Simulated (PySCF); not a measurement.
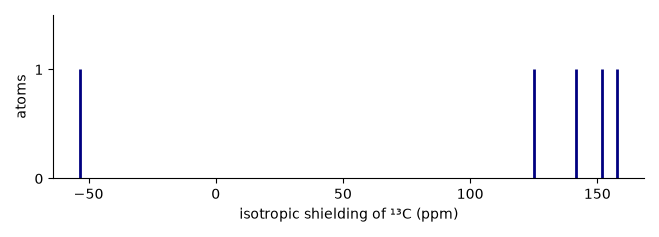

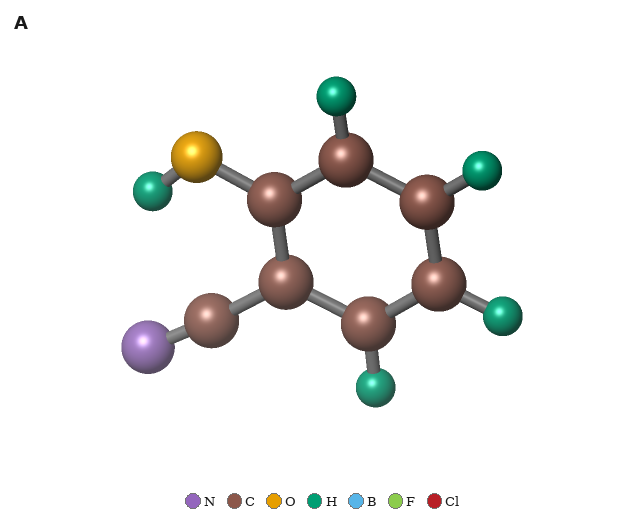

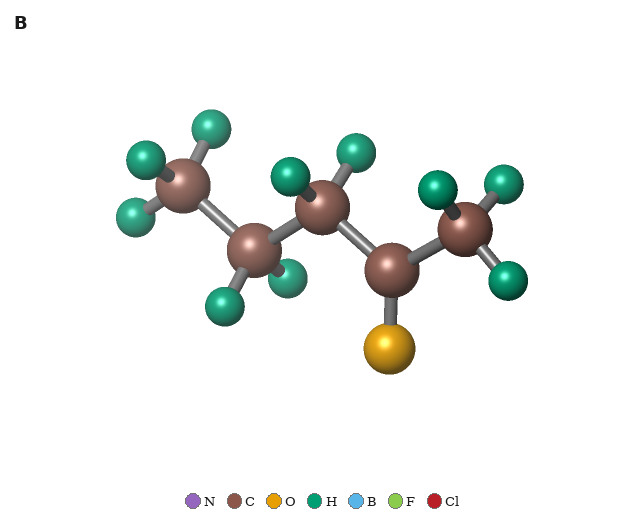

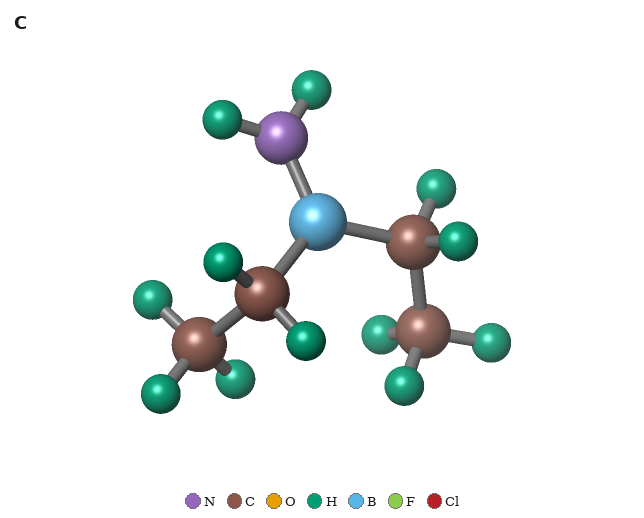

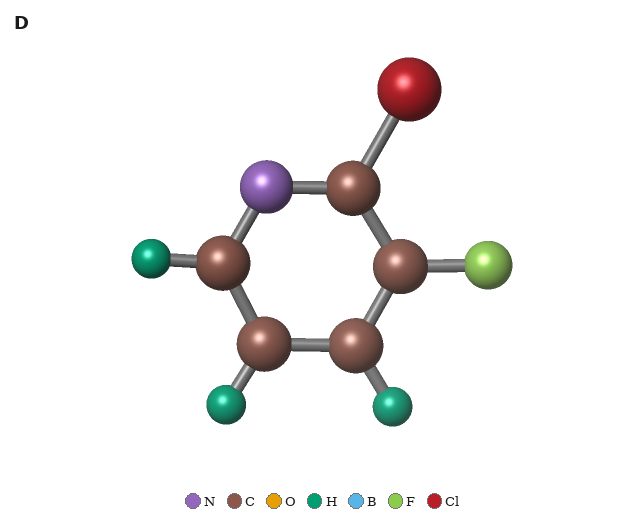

The sticks are computed shieldings of one of the molecules, for one fixed geometry (PBE0-D3(BJ)/def2-TZVP) without averaging over rotations. Low shielding means a high chemical shift. Method: GIAO WP04/pcSseg-2 NMR shielding, non-relativistic, IEF-PCM chloroform (PySCF 2.14.0).

Match the spectrum to a structure.

B, `CCCC(C)=O`. Its 5 C atoms give lines at −53.3, 125.1, 141.6, 151.7, 157.9 ppm.

Run times: 4 timed runs behind this (WP04/pcSseg-2 NMR shielding; inputs of 11 to 18 atoms) needed 32 to 80 s of wall time each, on 1 to 2 threads of various Intel Xeon processors. The hosts were shared with other jobs.
